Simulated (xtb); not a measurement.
C$_{2}$H$_{5}$BrClSi: frequency calculation (part 1 of 2)

The run: frequency calculation of C$_{2}$H$_{5}$BrClSi, multiplicity 2. Method and program: GFN2-xTB (xtb 6.7.1).

The geometry was optimised with GFN2-xTB.

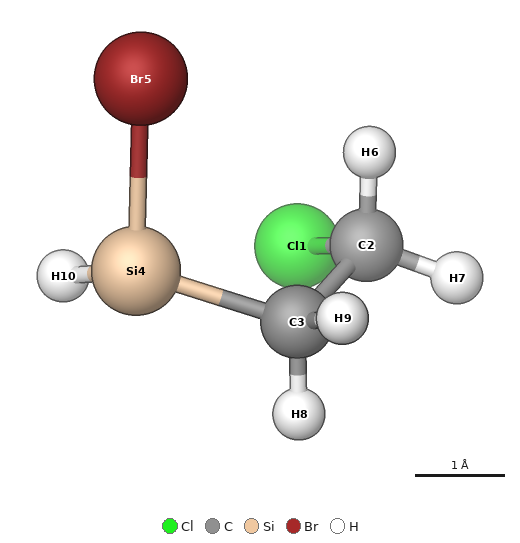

Fig. 1: The structure (ball-and-stick view, seen at a tilt; atoms are numbered from 1 in the order of the input). Bond lengths as drawn: Br–Si 2.25 Å, C–C 1.52 Å, C–Cl 1.79 Å, C–H 1.09 Å, C–Si 1.91 Å and H–Si 1.45 Å.

Results in brief:

```csv
quantity,value
outcome,converged
electrons treated,31
total energy,−17.179618 hartree
dispersion energy,−0.008711 hartree
basis functions,43
zero-point energy,0.064674 hartree
dipole moment,4.62 D
"wavenumbers, lowest and highest",25 and 2994 cm⁻¹
hardware,"1 thread of Intel Xeon @ 2.50GHz (Skylake/Cascade Lake), 189 GiB of memory available, shared host"
wall time,4.2 s
peak memory,0.073 GiB
```

Also noted for this run: no spin polarisation: high-spin states lie too high.

Input (coord):
```
$coord
      3.634472460970     -0.861545037478     -1.479542172015  cl
      1.702964491729     -0.377775149574      1.251924660303  c
     -1.016880524922     -1.091808165764      0.697800268779  c
     -2.369017361615      0.786711882943     -2.065999777531  si
     -1.929334784198      4.894485149087     -1.095077391959  br
      1.878973582977      1.613164706287      1.757161836983  h
      2.504113882264     -1.538388243535      2.755995477415  h
     -1.127467297735     -3.104687741931      0.271837103027  h
     -2.122880533882     -0.767115423031      2.410591336356  h
     -1.154925018326      0.446976920258     -4.504672444099  h
$end
```

File xcontrol:
```
$symmetry
   desy=0.3
$end
```

Command:
```bash
xtb --input xcontrol --hess --gfn 2 -u 1 -- coord > run.log
```

What the program printed:
```
* xtb version 6.7.1
   ID    Z sym.   atoms
    1   17 cl     1
    2    6 c      2, 3
    3   14 si     4
    4   35 br     5
    5    1 h      6-10

           -------------------------------------------------
          |                Calculation Setup                |
           -------------------------------------------------

          program call               : xtb --input xcontrol --hess --gfn 2 -u 1 -- coord
          coordinate file            : coord
          omp threads                :                     1

           -------------------------------------------------
          |                 G F N 2 - x T B                 |
           -------------------------------------------------

      * Hamiltonian:
        H0-scaling (s, p, d)           1.850000    2.230000    2.230000
        zeta-weighting                 0.500000
      * Dispersion:
        s8                             2.700000
        a1                             0.520000
        a2                             5.000000
        s9                             5.000000
      * Repulsion:
        kExp                           1.500000    1.000000
        rExp                           1.000000
      * Coulomb:
        alpha                          2.000000
        third order                    shell-resolved
        anisotropic                    true
        a3                             3.000000
        a5                             4.000000
        cn-shift                       1.200000
        cn-exp                         4.000000
        max-rad                        5.000000

          ...................................................
          :                      SETUP                      :
          :.................................................:
          :  # basis functions                  43          :
          :  # atomic orbitals                  40          :
          :  # shells                           18          :
          :  # electrons                        31          :
          :  max. iterations                   250          :
          :  Hamiltonian                  GFN2-xTB          :
          :  restarted?                      false          :
          :  GBSA solvation                  false          :
          :  PC potential                    false          :
          :  electronic temp.          300.0000000     K    :
          :  accuracy                    1.0000000          :
          :  -> integral cutoff          0.2500000E+02      :
          :  -> integral neglect         0.1000000E-07      :
          :  -> SCF convergence          0.1000000E-05 Eh   :
          :  -> wf. convergence          0.1000000E-03 e    :
          :  Broyden damping             0.4000000          :
          :  net charge                          0          :
          :  unpaired electrons                  1          :
          ...................................................

 iter      E             dE          RMSdq      gap      omega  full diag
   1    -17.2405875 -0.172406E+02  0.596E+00    2.96       0.0  T
   2    -17.2859661 -0.453786E-01  0.293E+00    3.02       1.0  T
   3    -17.2888918 -0.292564E-02  0.198E+00    3.07       1.0  T
   4    -17.2898249 -0.933132E-03  0.885E-01    3.14       1.0  T
   5    -17.2909450 -0.112011E-02  0.625E-01    3.14       1.0  T
   6    -17.2915330 -0.587974E-03  0.425E-01    3.13       1.0  T
   7    -17.2916450 -0.112028E-03  0.413E-01    3.13       1.0  T
   8    -17.2919003 -0.255345E-03  0.150E-01    3.13       1.0  T
   9    -17.2919304 -0.300602E-04  0.524E-02    3.13       1.0  T
  10    -17.2919346 -0.423337E-05  0.269E-02    3.13       1.2  T
  11    -17.2919362 -0.160189E-05  0.979E-03    3.13       3.2  T
  12    -17.2919363 -0.553474E-07  0.776E-03    3.13       4.1  T
  13    -17.2919365 -0.160604E-06  0.395E-03    3.13       8.0  T
  14    -17.2919365 -0.604897E-07  0.136E-03    3.13      23.3  T
  15    -17.2919365  0.457021E-10  0.102E-03    3.13      31.1  T
  16    -17.2919365 -0.348249E-08  0.174E-04    3.13     181.3  T
  17    -17.2919365 -0.544418E-10  0.495E-05    3.13     638.4  T

   *** convergence criteria satisfied after 17 iterations ***

         #    Occupation            Energy/Eh            Energy/eV
      -------------------------------------------------------------
         1        2.0000           -1.0629690             -28.9249
       ...           ...                  ...                  ...
        10        2.0000           -0.4525781             -12.3153
        11        2.0000           -0.4411992             -12.0056
        12        2.0000           -0.4273947             -11.6300
        13        2.0000           -0.4241645             -11.5421
        14        2.0000           -0.4226094             -11.4998
        15        2.0000           -0.4165385             -11.3346
        16        1.0000           -0.3204589              -8.7201 (HOMO)
        17                         -0.2054315              -5.5901 (LUMO)
        18                         -0.1862521              -5.0682
        19                         -0.1719695              -4.6795
        20                         -0.1420199              -3.8646
        21                         -0.0826135              -2.2480
       ...                                ...                  ...
        40                          0.8771115              23.8674
      -------------------------------------------------------------
                  HL-Gap            0.1150274 Eh            3.1301 eV
             Fermi-level           -0.3157219 Eh           -8.5912 eV

 SCC (total)                   0 d,  0 h,  0 min,  0.100 sec
 SCC setup                      ...        0 min,  0.000 sec (  0.189%)
 Dispersion                     ...        0 min,  0.000 sec (  0.081%)
 classical contributions        ...        0 min,  0.000 sec (  0.027%)
 integral evaluation            ...        0 min,  0.008 sec (  8.148%)
 iterations                     ...        0 min,  0.056 sec ( 55.744%)
 molecular gradient             ...        0 min,  0.036 sec ( 35.451%)
 printout                       ...        0 min,  0.000 sec (  0.324%)

         :::::::::::::::::::::::::::::::::::::::::::::::::::::
         ::                     SUMMARY                     ::
         :::::::::::::::::::::::::::::::::::::::::::::::::::::
         :: total energy             -17.179618038135 Eh    ::
         :: gradient norm              0.000022480624 Eh/a0 ::
         :: HOMO-LUMO gap              3.130055379659 eV    ::
         ::.................................................::
         :: SCC energy               -17.291927291101 Eh    ::
         :: -> isotropic ES            0.020887790429 Eh    ::
         :: -> anisotropic ES         -0.002894892639 Eh    ::
         :: -> anisotropic XC         -0.004485502812 Eh    ::
         :: -> dispersion             -0.008710632200 Eh    ::
         :: repulsion energy           0.112309252966 Eh    ::
         :: add. restraining           0.000000000000 Eh    ::
         :: total charge               0.000000000000 e     ::
         :::::::::::::::::::::::::::::::::::::::::::::::::::::

           -------------------------------------------------
          |                Numerical Hessian                |
           -------------------------------------------------
step length          :   0.00500
SCC accuracy         :   0.30000
Hessian scale factor :   1.00000
frozen atoms in %    :   0.00000    0
RMS gradient         :   0.00002
estimated CPU  time      0.02 min

writing file <hessian>.

 projected vibrational frequencies (cm⁻¹)
eigval :       -0.00    -0.00    -0.00     0.00     0.00     0.00
eigval :       25.46   113.40   120.41   239.93   361.02   386.36
eigval :      528.21   575.15   654.08   690.41   794.70   926.34
eigval :     1037.51  1102.10  1155.54  1261.17  1280.46  1449.20
eigval :     1459.18  2330.34  2963.13  2964.62  2976.08  2993.86
           -------------------------------------------------
          |                Property Printout                |
           -------------------------------------------------

    * Orbital Energies and Occupations
```
